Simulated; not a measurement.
# Simulated STM of Cr monolayer on Nb(110), started ferromagnetic, part 2 of 3

Wanted: filled- and empty-state images of Cr monolayer on Nb(110), started ferromagnetic.

Plane-wave DFT, PBE, built-in PAW (the session's first sound run).

So far, work function, upper face (eV): step 2 (relaxing the slab) 3.59.

In doubt: warnings of the run leave room for a lower electronic state, so energies may not be the lowest and differences between runs may mislead.

## 3. Images and spectra

This step: plane-wave DFT, PBE, built-in PAW; Tersoff-Hamann images.

In the Tersoff-Hamann model the current follows the density of the states between the Fermi level and the bias, at the tip's place. That density is a faint tail, so the mesh is dense, empty bands are added and converged tightly, and narrow windows give the spectrum.

input.yaml reads:

```yaml
crystal:
  lattice:
    - [4.6669047558, 0.0, 0.0]
    - [0.0, 3.3, 0.0]
    - [0.0, 0.0, 26.1203839893]
  atoms:
    - { symbol: Nb, position: [0.0, 0.0, 0.3254163493] }
    - { symbol: Nb, position: [0.5, 0.5, 0.3254163493] }
    - { symbol: Nb, position: [0.0, 0.5, 0.4147508851] }
    - { symbol: Nb, position: [0.5, 0.0, 0.4147508851] }
    - { symbol: Nb, position: [0.0, 0.0, 0.5045963118] }
    - { symbol: Nb, position: [0.5, 0.5, 0.5045963118] }
    - { symbol: Nb, position: [0.0, 0.5, 0.5947728568] }
    - { symbol: Nb, position: [0.5, 0.0, 0.5947728568] }
    - { symbol: Cr, position: [0.0, 0.0, 0.6714603658], spin: 3.0 }
    - { symbol: Cr, position: [0.5, 0.5, 0.6714603658], spin: 3.0 }
magnetization:
  spin_polarized: true
kpoints:
  mp_grid: { grid: [14, 18, 1] }
hamiltonian:
  xc: pbe
scf:
  occupations: { method: fermi_dirac, width: 0.05 }
  convergence: { dr2_threshold: 1.0e-09 }
  n_extra_bands: 22
efield:
  axis: 3
  dipole_correction: true
  ramp_position: 0.97
  ramp_width: 0.06
output:
  band_densities:
    - { e_range: [-0.1, 0] }
    - { e_range: [-0.5, 0] }
    - { e_range: [-1.0, 0] }
    - { e_range: [0, 0.1] }
    - { e_range: [0, 0.5] }
    - { e_range: [0, 1.0] }
    - { e_range: [-2.0, -1.8] }
    - { e_range: [-1.8, -1.6] }
    - { e_range: [-1.6, -1.4] }
    - { e_range: [-1.4, -1.2] }
    - { e_range: [-1.2, -1.0] }
    - { e_range: [-1.0, -0.8] }
    - { e_range: [-0.8, -0.6] }
    - { e_range: [-0.6, -0.4] }
    - { e_range: [-0.4, -0.2] }
    - { e_range: [-0.2, 0.0] }
    - { e_range: [0.0, 0.2] }
    - { e_range: [0.2, 0.4] }
    - { e_range: [0.4, 0.6] }
    - { e_range: [0.6, 0.8] }
    - { e_range: [0.8, 1.0] }
    - { e_range: [1.0, 1.2] }
    - { e_range: [1.2, 1.4] }
    - { e_range: [1.4, 1.6] }
    - { e_range: [1.6, 1.8] }
    - { e_range: [1.8, 2.0] }
  band_residual_tolerance: 0.0001
  dos: { projected: true, e_range: [-5, 4] }
  write_potential: true
  write_density: true
  volumetric_format: npy
```

Launch:

```sh
$ dft run input.yaml --threads 4 --pin off --max-ram 6144MiB --backend cpu --events-out ev --progress --plain --runs-dir out
```

Numbers of over 12 decimals in the logs are rounded to 6 here.

Output:

```text
[...]
Crystal: 10 atoms, lattice volume = 402.274 Å³
Basis set: ecut = 420 eV, 7915 PW (Γ)
Bands: 88, of which v1, the nominal top of the filled ones, is band 66 counted from 1 (65 counted from 0)
Symmetry: 8 space group operations
k-points: 80 of 252
[...]
Starting moments: Σ|m| = 6 μB on 2 of 10 sites
[...]
SCF iter   1: F=—  HF=-43176.808003 eV  |F-HF|=—  |Δ(HF+E_count)|=         —  Δρ=6.13e-2 (↑6.13e-2 ↓2.94e-2)  dr2=1.46e2  dr2_m=2.43e0  M=2.835 μB ∫|m|=4.052 μB  β_m=0.57  ethr=3.10e-3  p=-0.000 e·Å  D=-4.60e-8 V/Å  ΔV_dip=0.00 eV  dr2_dipole=3.89e0  V_vac-E_F(+/−)=6.80/6.80 eV  ⟨swp⟩=9.0  Hψ=68337  notcnv=0  defer=87
[...]
SCF iter  21: F=-43168.223026 eV  HF=-43168.223026 eV  |F-HF|=1.16e-10  |Δ(HF+E_count)|=  6.55e-11  Δρ=2.64e-8 (↑2.56e-8 ↓2.64e-8)  dr2=5.67e-11  dr2_m=6.49e-13  M=5.513 μB ∫|m|=7.325 μB  ethr=1.00e-12  p=0.084 e·Å  D=3.78e-2 V/Å  ΔV_dip=-0.99 eV  dr2_dipole=2.93e-11  V_vac-E_F(+/−)=3.56/4.55 eV  ⟨swp⟩=15.8  Hψ=59749  notcnv=0
SCF 1 converged in 21 iterations: F = -43168.223026 eV  dr2 = 5.67e-11
[...]
SCF iter   1: F=—  HF=-43168.223026 eV  |F-HF|=—  |Δ(HF+E_count)|=         —  Δρ=2.62e-8 (↑2.50e-8 ↓2.62e-8)  dr2=5.68e-11  dr2_m=6.52e-13  M=5.513 μB ∫|m|=7.325 μB  ethr=1.00e-12  p=0.084 e·Å  D=3.78e-2 V/Å  ΔV_dip=-0.99 eV  dr2_dipole=2.96e-11  V_vac-E_F(+/−)=3.56/4.55 eV  ⟨swp⟩=1.5  Hψ=58662  notcnv=0
efield: sawtooth ramp at fractional position 0.9700 (kept from the solve that this one continues, or follows in the run), width 0.0600; the density the first Hamiltonian is built on has a dipole p = 0.084 e·Å; the dipole correction subtracts the counter field D = 3.78e-2 V/Å, which shifts the + side's vacuum level by -0.99 eV against the − side's; the planar-averaged density in the ramp window peaks in size at 5.8e-6 e/Å³
[...]
SCF iter   2: F=—  HF=-43168.223026 eV  |F-HF|=—  |Δ(HF+E_count)|=   1.64e-8  Δρ=4.00e-6 (↑4.00e-6 ↓1.60e-6)  dr2=2.21e-6  dr2_m=6.65e-9  M=5.513 μB ∫|m|=7.325 μB  β_m=0.30  ethr=1.00e-12  p=0.084 e·Å  D=3.78e-2 V/Å  ΔV_dip=-0.99 eV  dr2_dipole=1.25e-6  V_vac-E_F(+/−)=3.56/4.55 eV  ⟨swp⟩=4.8  Hψ=28032  notcnv=0
[...]
SCF iter   4: F=-43168.223026 eV  HF=-43168.223026 eV  |F-HF|=1.66e-9  |Δ(HF+E_count)|=   1.08e-8  Δρ=5.62e-7 (↑5.62e-7 ↓4.70e-7)  dr2=4.48e-10  dr2_m=9.56e-10  M=5.513 μB ∫|m|=7.325 μB  ethr=1.00e-12  p=0.084 e·Å  D=3.78e-2 V/Å  ΔV_dip=-0.99 eV  dr2_dipole=1.47e-10  V_vac-E_F(+/−)=3.56/4.55 eV  ⟨swp⟩=1.2  Hψ=35507  notcnv=0
SCF 2 converged in 4 iterations: F = -43168.223026 eV  dr2 = 4.48e-10
WARN: the run takes no state from an SCF towards the filling of the open d shells in which the orbitals that avoid the neighbouring atoms hold both spins ahead of the others, with the run's symmetry operations kept: the memory left no room for the minimisation of its SCF, so that no field was tried
[...]
NSCF: frozen V_eff on 14 k-points
[...]
SCF converged after 21 iterations
Magnetization: 5.5131 μB (68.7566 up, 63.2434 down)
Absolute magnetization: 7.3289 μB (∫|ρ↑−ρ↓|, with the PAW one-centre terms)
[...]
Per-site moments (μB) at R_I (Å): [(-0.00629351, 1.178877), (-0.00629351, 1.178877), (-0.018656, 1.178877), (-0.018656, 1.178877), (0.010629, 1.178877), (0.010629, 1.178877), (-0.271359, 1.070510), (-0.271359, 1.070510), (2.708275, 1.070510), (2.708275, 1.070510)]
Free energy (F): -43168.223026 eV
[...]
Internal energy: -43168.108287 eV  (E = F + TS)
E sigma→0 (E₀):  -43168.165656 eV
Entropy (-TS):   -0.114740 eV (-11.474 meV/atom)
Fermi energy:    5.319416 eV
Dipole field:    D = 0.037836 V/Å  (p = 0.084114 e·Å, saw-weighted, corrected)
Work function:   Φ+ = 3.5571 eV   Φ− = 4.5454 eV
[...]
--- Band table (eV; the first three rows and the last of 160) ---
  k-point 0 ↑: bands = [... 62 lower, 4.8778, 4.9121, 4.9735, 5.1794, 5.4027, 5.4605, 5.6700, 5.8126, ... 18 higher]
  k-point 1 ↑: bands = [... 62 lower, 4.8052, 4.8830, 5.0130, 5.1435, 5.4063, 5.4087, 5.5749, 5.6715, ... 18 higher]
  k-point 2 ↑: bands = [... 62 lower, 4.6849, 4.7890, 4.9934, 5.0334, 5.2819, 5.4025, 5.4228, 5.4535, ... 18 higher]
  k-point 79 ↓: bands = [... 62 lower, 5.8557, 5.8557, 6.1966, 6.1966, 6.3268, 6.3268, 7.3456, 7.3456, ... 18 higher]
--- Band densities, each state counted as filled ---
  window                                       electrons  max residual (eV)  cut levels
  e_range: [-0.1, 0]                 0.722222 + 0.619048             3.6e-6           0
  e_range: [-0.5, 0]                 3.936508 + 3.297619             3.6e-6           0
  e_range: [-1, 0]                   7.928571 + 7.115079             3.6e-6           0
  e_range: [0, 0.1]                  0.837302 + 0.484127             5.5e-6           0
  e_range: [0, 0.5]                  3.420635 + 3.305556             1.5e-5           0
  e_range: [0, 1]                    5.452381 + 6.063492             4.5e-5           0
  e_range: [-2, -1.8]                1.908730 + 0.507937             3.1e-6           0
  e_range: [-1.8, -1.6]              1.603175 + 1.226190             3.1e-6           0
  e_range: [-1.6, -1.4]              2.309524 + 1.912698             3.2e-6           0
  e_range: [-1.4, -1.2]              1.642857 + 1.698413             3.2e-6           0
  e_range: [-1.2, -1]                1.615079 + 1.055556             3.1e-6           0
  e_range: [-1, -0.8]                1.484127 + 1.333333             2.9e-6           0
  e_range: [-0.8, -0.6]              1.769841 + 1.682540             3.1e-6           0
  e_range: [-0.6, -0.4]              1.571429 + 1.575397             2.9e-6           0
  e_range: [-0.4, -0.2]              1.638889 + 1.230159             3.0e-6           0
  e_range: [-0.2, 0]                 1.464286 + 1.293651             3.6e-6           0
  e_range: [0, 0.2]                  1.753968 + 1.138889             1.1e-5           0
  e_range: [0.2, 0.4]                1.178571 + 1.484127             1.1e-5           0
  e_range: [0.4, 0.6]                0.992063 + 1.416667             4.4e-5           0
  e_range: [0.6, 0.8]                0.813492 + 0.996032             4.5e-5           0
  e_range: [0.8, 1]                  0.714286 + 1.027778             3.8e-5           0
  e_range: [1, 1.2]                  0.698413 + 0.785714             4.1e-5           0
  e_range: [1.2, 1.4]                0.912698 + 0.952381             3.9e-5           0
  e_range: [1.4, 1.6]                0.781746 + 0.928571             2.8e-5           0
  e_range: [1.6, 1.8]                0.801587 + 1.238095             3.8e-5           0
  e_range: [1.8, 2]                  0.694444 + 1.083333             4.4e-5           0
```

Elapsed: 5.5 min, on 4 threads of Intel Xeon Platinum 8375C at 2.90GHz (Ice Lake), shared host; peak memory 5.3 GiB; 21 min of CPU time.

Numbers from this step:

| Property | Result |
| --- | --- |
| energy at zero smearing | -43168.1657 eV |
| total moment | 5.513 μB |
| work function, upper face | 3.557 eV |
| work function, lower face | 4.545 eV |
| dipole along the normal | 0.08411 e·Å |
| decay constant at -0.1 V | 1.085 Å⁻¹ |
| decay constant at -0.5 V | 1.034 Å⁻¹ |
| decay constant at -1 V | 1.061 Å⁻¹ |
| decay constant at +0.1 V | 0.9836 Å⁻¹ |
| decay constant at +0.5 V | 0.9435 Å⁻¹ |
| decay constant at +1 V | 0.9033 Å⁻¹ |
| step between the vacuum levels | -0.9883 eV |

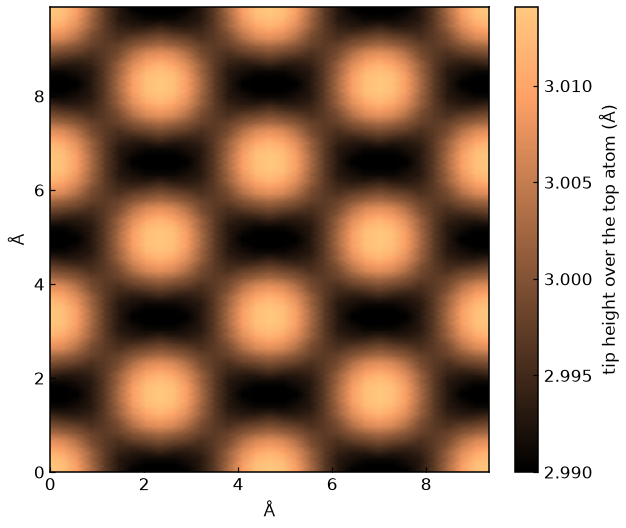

Tip height over the top atom over a1 and a2. Constant current at the density 2.254e-03 e/Å^3, sample bias +1 V, tip polarisation 0.4 along the up spin. The cell is repeated, with its origin at the lower left corner.

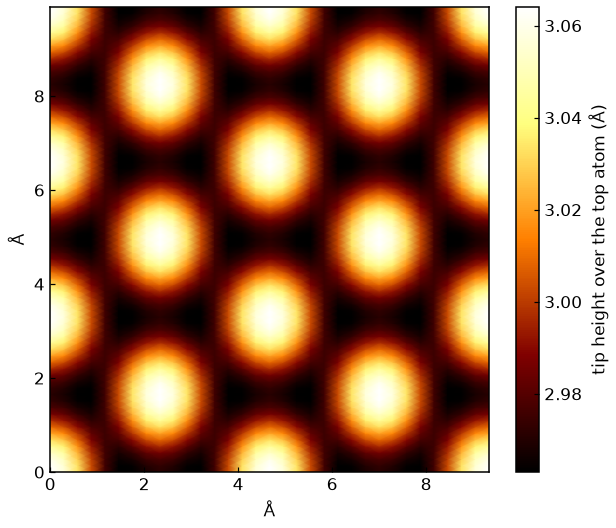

Tip height over the top atom over a1 and a2. Constant current at the density 5.386e-05 e/Å^3, sample bias -0.1 V. The cell is repeated, with its origin at the lower left corner.

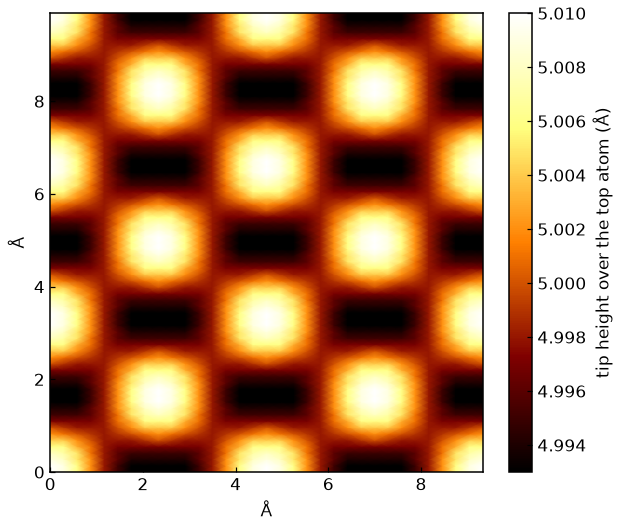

Tip height over the top atom over a1 and a2. Constant current at the density 4.242e-06 e/Å^3, sample bias -0.5 V, tip polarisation 0.4 along the up spin. The cell is repeated, with its origin at the lower left corner.

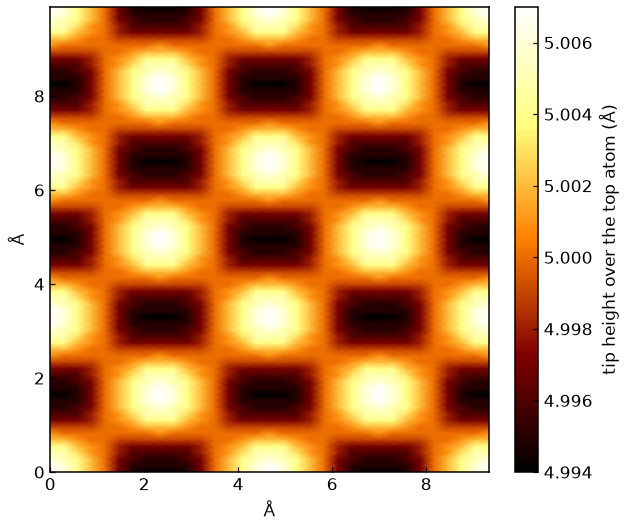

Tip height over the top atom over a1 and a2. Constant current at the density 6.573e-06 e/Å^3, sample bias -1 V, tip polarisation 0.4 along the up spin. The cell is repeated, with its origin at the lower left corner.

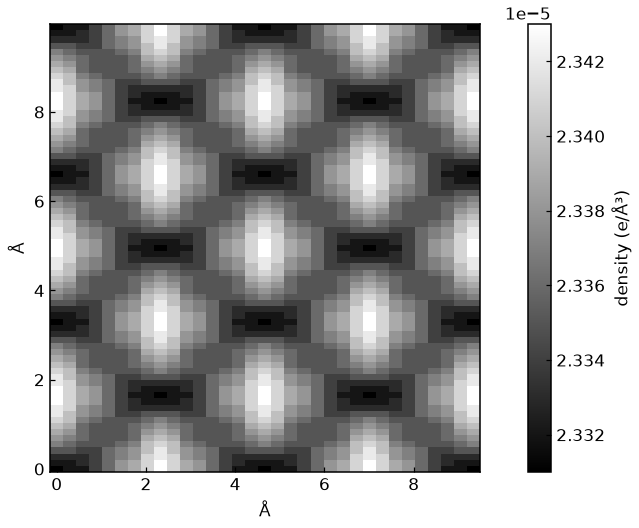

Density over a1 and a2. Constant height 5 Å over the top atom, sample bias +0.5 V. The cell is repeated, with its origin at the lower left corner.

Local density of states 4 A over the top atom against energy, zero at the Fermi level; values in e/(Å³ eV):

```
energy (eV)  mean over the cell  over the first top atom  over the second top atom  over Cr (atom 9)  over Nb (atom 7)
      -1.90              4.3e-5                   4.1e-5                    4.1e-5            4.1e-5            4.4e-5
      -1.70              6.2e-5                   6.0e-5                    6.0e-5            6.0e-5            6.4e-5
      -1.50              7.8e-5                   7.8e-5                    7.8e-5            7.8e-5            7.6e-5
      -1.30              1.0e-5                   9.9e-6                    9.9e-6            9.9e-6            1.0e-5
      -1.10              2.5e-5                   2.5e-5                    2.5e-5            2.5e-5            2.5e-5
      -0.90              3.3e-5                   3.2e-5                    3.2e-5            3.2e-5            3.2e-5
      -0.70              4.3e-5                   4.3e-5                    4.3e-5            4.3e-5            4.2e-5
      -0.50              2.8e-5                   2.9e-5                    2.9e-5            2.9e-5            2.8e-5
      -0.30              6.6e-5                   7.0e-5                    7.0e-5            7.0e-5            6.3e-5
      -0.10              9.0e-5                   9.5e-5                    9.5e-5            9.5e-5            8.9e-5
      -0.05              6.3e-5                   6.6e-5                    6.6e-5            6.6e-5            6.2e-5
       0.05              1.5e-4                   1.6e-4                    1.6e-4            1.6e-4            1.5e-4
       0.10              1.4e-4                   1.5e-4                    1.5e-4            1.5e-4            1.4e-4
       0.30              4.1e-4                   4.1e-4                    4.1e-4            4.1e-4            4.1e-4
       0.50              6.1e-4                   6.0e-4                    6.0e-4            6.0e-4            6.1e-4
       0.70              3.9e-4                   3.9e-4                    3.9e-4            3.9e-4            3.9e-4
       0.90              5.0e-4                   5.1e-4                    5.1e-4            5.1e-4            5.0e-4
       1.10              2.5e-4                   2.6e-4                    2.6e-4            2.6e-4            2.5e-4
       1.30              4.0e-4                   4.1e-4                    4.1e-4            4.1e-4            3.9e-4
       1.50              4.0e-4                   4.2e-4                    4.2e-4            4.2e-4            3.9e-4
       1.70              3.7e-4                   3.9e-4                    3.9e-4            3.9e-4            3.6e-4
       1.90              3.3e-4                   3.5e-4                    3.5e-4            3.5e-4            3.1e-4
```

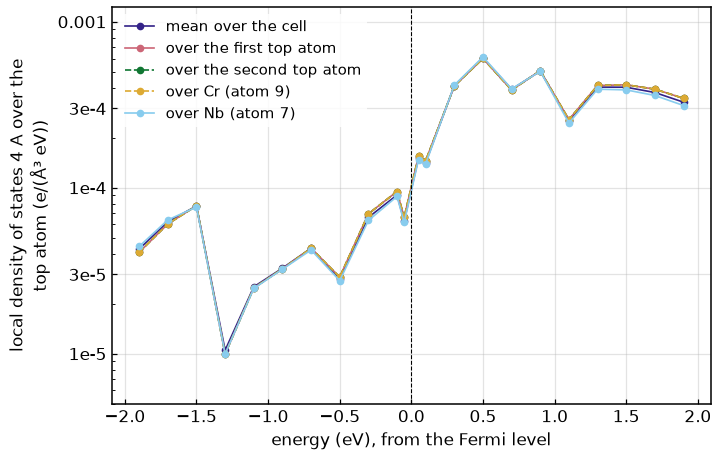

Local density of states 4 A over the top atom, plotted against energy.

The spin polarisation of the vacuum states at 4 A by energy, zero at the Fermi level:

```
energy (eV)  mean over the cell  over the first top atom  over the second top atom  over Cr (atom 9)  over Nb (atom 7)
      -1.90               0.966                    0.961                     0.961             0.961             0.970
      -1.70               0.985                    0.983                     0.983             0.983             0.984
      -1.50               0.973                    0.971                     0.971             0.971             0.972
      -1.30               0.612                    0.588                     0.588             0.588             0.581
      -1.10               0.773                    0.772                     0.772             0.772             0.760
      -0.90               0.482                    0.497                     0.497             0.497             0.450
      -0.70               0.551                    0.566                     0.566             0.566             0.524
      -0.50              0.0723                    0.102                     0.102             0.102            0.0375
      -0.30               0.186                    0.227                     0.227             0.227             0.141
      -0.10              0.0963                    0.145                     0.145             0.145            0.0626
      -0.05               0.345                    0.398                     0.398             0.398             0.307
       0.05               0.754                    0.766                     0.766             0.766             0.740
       0.10               0.728                    0.743                     0.743             0.743             0.713
       0.30              -0.378                   -0.363                    -0.363            -0.363            -0.396
       0.50              -0.302                   -0.281                    -0.281            -0.281            -0.324
       0.70               0.176                    0.207                     0.207             0.207             0.149
       0.90              -0.213                   -0.204                    -0.204            -0.204            -0.222
       1.10               0.379                    0.394                     0.394             0.394             0.385
       1.30              -0.111                   -0.102                    -0.102            -0.102            -0.114
       1.50              0.0545                   0.0491                    0.0491            0.0491            0.0606
       1.70              -0.553                   -0.553                    -0.553            -0.553            -0.558
       1.90              -0.274                   -0.297                    -0.297            -0.297            -0.257
```

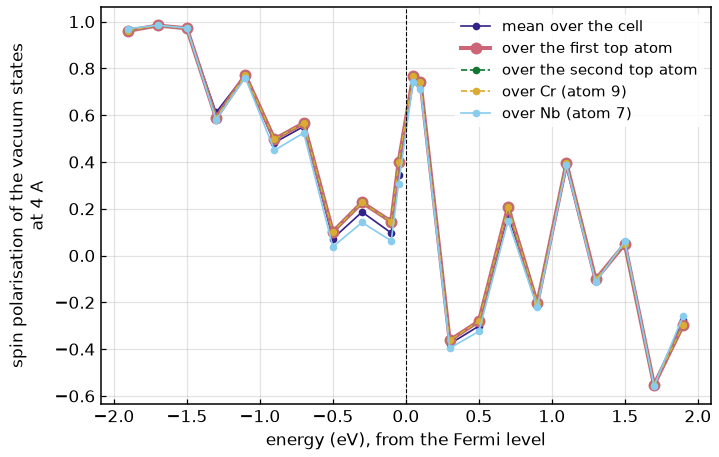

Spin polarisation of the vacuum states at 4 A, plotted against energy.

States from 0 to 0.5 eV. Table of planar mean of the window's density by height over the top atom:

| height over the top atom (Å) | planar mean of the window's density (e/Å³) |
| --- | --- |
| 1.50 | 0.0120 |
| 1.75 | 0.00834 |
| 2.00 | 0.00565 |
| 2.25 | 0.00375 |
| 2.50 | 0.00245 |
| 2.75 | 0.00159 |
| 3.00 | 0.00102 |
| 3.25 | 6.5e-4 |
| 3.50 | 4.1e-4 |
| 3.75 | 2.6e-4 |
| 4.00 | 1.6e-4 |
| 4.25 | 1.0e-4 |
| 4.50 | 6.2e-5 |
| 4.75 | 3.8e-5 |
| 5.00 | 2.3e-5 |
| 5.25 | 1.4e-5 |
| 5.50 | 8.7e-6 |
| 5.75 | 5.3e-6 |
| 6.00 | 3.3e-6 |
| 6.25 | 2.0e-6 |
| 6.50 | 1.2e-6 |
| 6.75 | 7.4e-7 |
| 7.00 | 4.6e-7 |

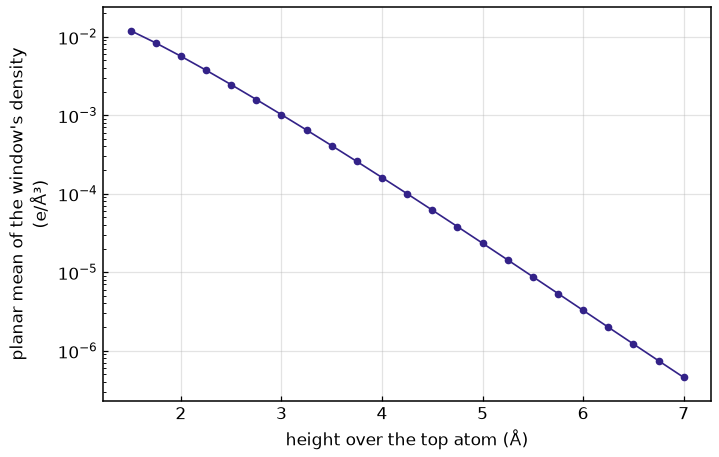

Planar mean of the window's density against height over the top atom.

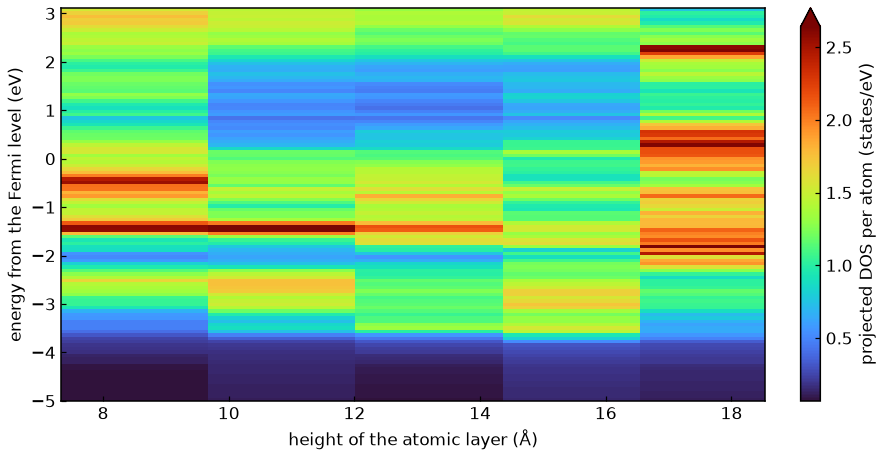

Projected DOS per atom over height of the atomic layer and energy from the Fermi level. Layers: Nb2 Nb2 Nb2 Nb2 Cr2 from below.

Site moment by atom:

```
atom  site moment (μB)
 Nb1             -0.01
 Nb2             -0.01
 Nb3             -0.02
 Nb4             -0.02
 Nb5              0.01
 Nb6              0.01
 Nb7             -0.27
 Nb8             -0.27
 Cr9              2.71
Cr10              2.71
```

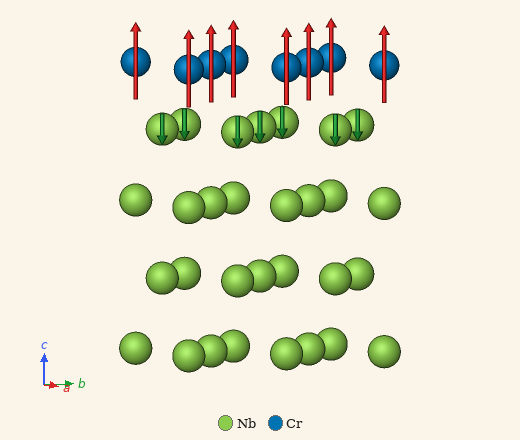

Site moment as arrows, the longest 2.71 μB. Up and down stand for the sign. Arrows give size and sign along the axis of quantisation, drawn up and down the page. Each arrow also spans its atom, so small moments look longer than they are. The two directions have two colours. 1×2×1 cells are drawn. Some periodic images of atoms are drawn too.

(Continued in part 3 of 3.)

[Logs are printed without paths, hosts, clocks, repeated set-up lines and the standing remarks that a program may print on its own settings, such as how far it seeks lower states.]

[Hosts, paths, dates, database ids (printed as entryN), source tags and the programs' standing remarks are cut or masked in the printed files.]
